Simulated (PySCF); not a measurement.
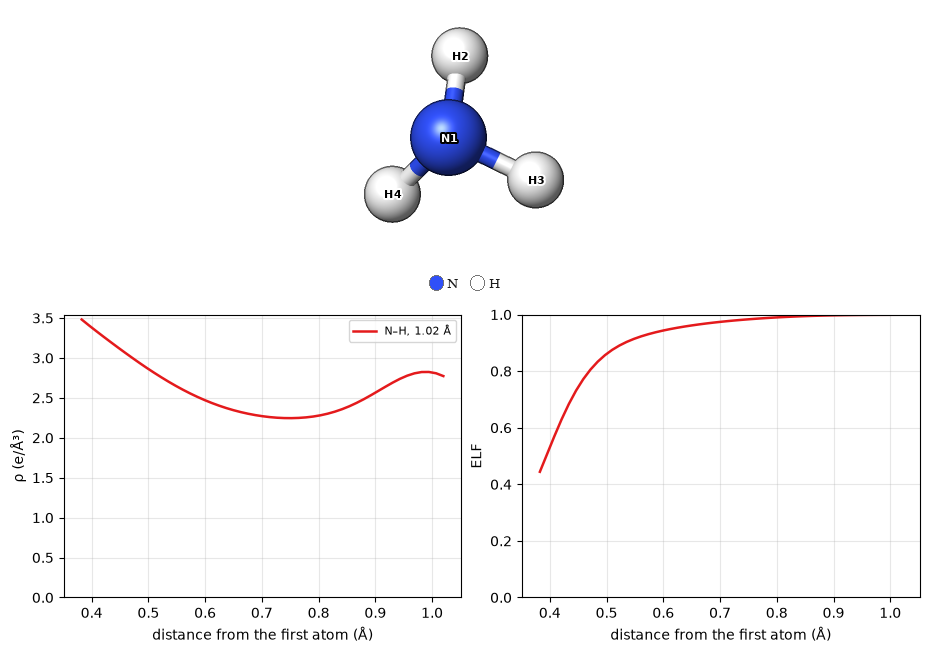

NH₃ (ammonia). Electron density and ELF along straight lines between neighbouring atoms. The curves leave out the atomic cores. The structure is drawn too.

Geometry: PBE0-D3(BJ)/def2-SVP.

Computed with DFT single point, gas phase, functional wB97X in PySCF.

Question: What kind of bonding do the profiles show?

Answer: N–H (1.02 Å): ρ is about 2.8 e/Å³ halfway; the ELF climbs to about 1 towards the hydrogen, as it does in any bond to H; an ordinary covalent bond to hydrogen.

Cost: the PySCF run behind this (4 atoms in its input) needed 0.68 s (wall time) on one thread of Arm Neoverse V1, with a peak memory of 0.35 GiB. The host was shared with other jobs.
